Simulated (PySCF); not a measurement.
Excited-state calculation, with input and output: C₃H₁₀N₂Si

The run: excited-state calculation of C₃H₁₀N₂Si, SMILES C=N[Si@@H](C)NC. Method and program: TDA BHandHLYP/def2-SVPD, vertical, gas phase, core orbitals frozen in the response (PySCF 2.14.0).

The geometry comes from this level: GFN2-xTB. It belongs to a series of runs on one base structure; here: BHandHLYP/def2-SVPD; 12 states, TDA; guess atom.

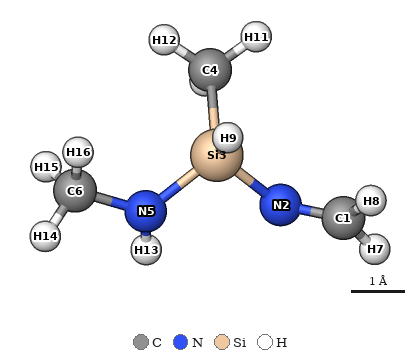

**Figure 1.** The input geometry (ball-and-stick view, seen at a tilt; atoms are numbered from 1 in the order of the input).

Input file:
```
{"job": {"kind": "uv", "xc": "BHandHLYP", "basis": "def2-SVPD", "nstates": 12, "ntriplets": 0, "tda": true, "scf": {"guess": "atom"}}, "charge": 0, "multiplicity": 1}
C      2.869971     0.239013    -0.436398
N      1.639872     0.174745    -0.611537
Si     0.308884     0.061178     0.489935
C     -0.456529     1.806071     0.529928
N     -0.625290    -1.180025    -0.245072
C     -1.958348    -1.524721     0.176526
H      3.526933     0.355551    -1.296196
H      3.370647     0.182589     0.535278
H      0.578116    -0.377373     1.868599
H     -0.618532     2.187197    -0.474400
H      0.178602     2.516196     1.050951
H     -1.417063     1.790498     1.036505
H     -0.475787    -1.358559    -1.226185
H     -2.166368    -2.573798    -0.045537
H     -2.728197    -0.911019    -0.306759
H     -2.034510    -1.378600     1.251528
```

The first line tells a small driver script what to run in PySCF; the rest is the geometry in Å.

Hardware: 1 CPU thread, shared host.

Launched with:
```bash
OMP_NUM_THREADS=1 python <driver script> task.json out
```

What the program printed:
```
final grid: 121256 points
cycle   1  E = -518.6691117208  dE =  1.761e+00  |g| = 1.116e+00  |ddm| = 5.452e+00
cycle   2  E = -518.6198848982  dE =  4.923e-02  |g| = 1.193e+00  |ddm| = 3.644e+00
cycle   3  E = -518.9558425317  dE = -3.360e-01  |g| = 1.804e-01  |ddm| = 2.224e+00
cycle   4  E = -518.9628368999  dE = -6.994e-03  |g| = 5.615e-02  |ddm| = 3.007e-01
cycle   5  E = -518.9635343193  dE = -6.974e-04  |g| = 1.455e-02  |ddm| = 8.926e-02
cycle   6  E = -518.9635816484  dE = -4.733e-05  |g| = 4.059e-03  |ddm| = 2.187e-02
cycle   7  E = -518.9635857950  dE = -4.147e-06  |g| = 8.734e-04  |ddm| = 7.757e-03
cycle   8  E = -518.9635860616  dE = -2.666e-07  |g| = 3.322e-04  |ddm| = 2.716e-03
cycle   9  E = -518.9635860944  dE = -3.281e-08  |g| = 8.631e-05  |ddm| = 7.396e-04
cycle  10  E = -518.9635860967  dE = -2.291e-09  |g| = 2.681e-05  |ddm| = 2.469e-04
cycle  11  E = -518.9635860969  dE = -2.049e-10  |g| = 5.726e-06  |ddm| = 6.151e-05
converged SCF energy = -518.9635860969

Static polarisability (au): isotropic 76.928, principal 66.257 70.946 93.581

Singlet excitations
state   eV       nm        f      main configurations
  1   4.3006    288.3   0.00025   H-1->L 0.89
  2   6.1538    201.5   0.00440   H->L 0.89
  3   6.3947    193.9   0.00614   H->L+1 0.63, H->L+2 0.18
  4   7.0118    176.8   0.01341   H-1->L+2 0.46, H->L+2 0.31
  5   7.2161    171.8   0.00249   H-1->L+2 0.35, H->L+2 0.27, H->L+5 0.12
  6   7.4659    166.1   0.01582   H->L+3 0.47, H->L+5 0.23, H->L+1 0.17
  7   7.7223    160.6   0.12520   H-1->L+1 0.51, H->L+4 0.14
  8   7.7468    160.0   0.06748   H->L+4 0.23, H->L+3 0.19, H->L+5 0.19
  9   7.9950    155.1   0.02959   H->L+6 0.80
 10   8.0392    154.2   0.02787   H-1->L+3 0.44, H-1->L+1 0.08
 11   8.1474    152.2   0.02326   H-1->L+3 0.30, H->L+5 0.16, H->L+7 0.12
 12   8.2035    151.1   0.25707   H-2->L 0.84
```

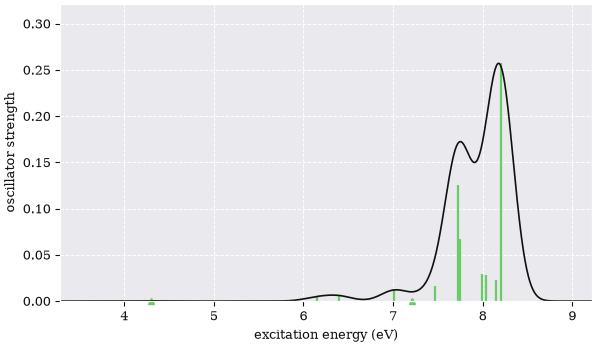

**Figure 2.** Computed excitations as sticks (degenerate states added up, dark ones marked on the axis), with a Gaussian envelope of 0.35 eV full width at half maximum, scaled to the tallest. Of the 12 states the lowest lies at 4.30 eV (f = 0.000); the strongest line is at 8.20 eV, or 151 nm (f = 0.257).

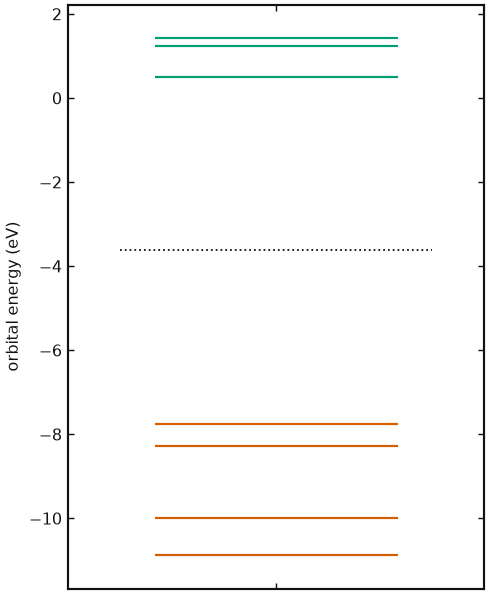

**Figure 3.** Orbital energies near the frontier; the dotted line parts filled from empty levels, and levels within 0.02 eV of each other stand side by side. Highest filled −7.76 eV, lowest empty 0.51 eV, 8.27 eV apart.

Results in brief:

- outcome: converged
- total energy: −518.963586 hartree
- HOMO: −7.76 eV
- LUMO: 0.51 eV
- dipole moment: 0.47 D
- mean polarisability: 76.93 a.u.
- lowest excitation: 4.30 eV
- wall time: 28 s
- peak memory: 0.82 GiB

Remarks:

Settings chosen away from the usual ones: BHandHLYP/def2-SVPD; 12 states, TDA; guess atom.

Hardware used: one thread of Arm Neoverse V1. The machine was shared with other jobs.
